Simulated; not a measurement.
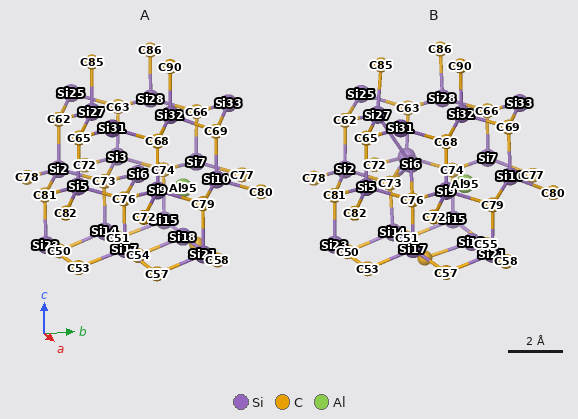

Two geometries of a defect cell of composition Si48C46Al, drawn at one scale. One is the start of a relaxation, the other its converged end. A ball-and-stick model of the atoms within 5.0 Å of the atom that moves most (axes of the cell of the calculation (origin shifted)), seen slightly off an axis.

Theory: DFT, PBEsol, PAW, plane waves. Set-up: plane-wave cutoff 420 eV; k-point mesh 1 × 1 × 1; mesh shifted by (0.25, 0.25, 0.25); collinear spin; atoms relaxed in a fixed cell; force threshold 0.03 eV/Å; at most 80 steps.

> Which geometry has the lower energy?

Structure B is the relaxed one. The energy falls by 8.776 eV per cell of the calculation in 11 geometry steps. The largest force component goes from 11 to 0.0066 eV/Å. Si6 moves most: 0.72 Å roughly along [−1 −3 2]. By element the largest moves are Si 0.72 Å, Al 0.34 Å, C 0.21 Å. The lattice vectors keep their values. Some distances before and after: Si6–Si18 3.060 → 3.886 Å, Si6–Si10 3.078 → 3.860 Å, Si6–Si27 3.069 → 2.377 Å, Si6–Si7 3.083 → 3.763 Å. New bonds form: Si6–Si27 (3.07 → 2.38 Å). Among the angles between lasting bonds that change: Si5–C76–Si6 112.3° → 91.1°, Si2–C73–Si6 111.2° → 91.5°, Si6–C73–Si14 106.8° → 120.3°.

Timing: the PBEsol relaxation behind this (95 atoms in its input) took 22 s of wall time on one NVIDIA GB300 GPU, with 8 threads of Arm Neoverse V2. The command was `dft run in.yaml --threads 8 --pin off --max-ram 118750MiB --runs-dir r --events-out ev --progress --plain --backend cuda --devices 0,`. The host was shared, so the time is rough. The program was a development build.
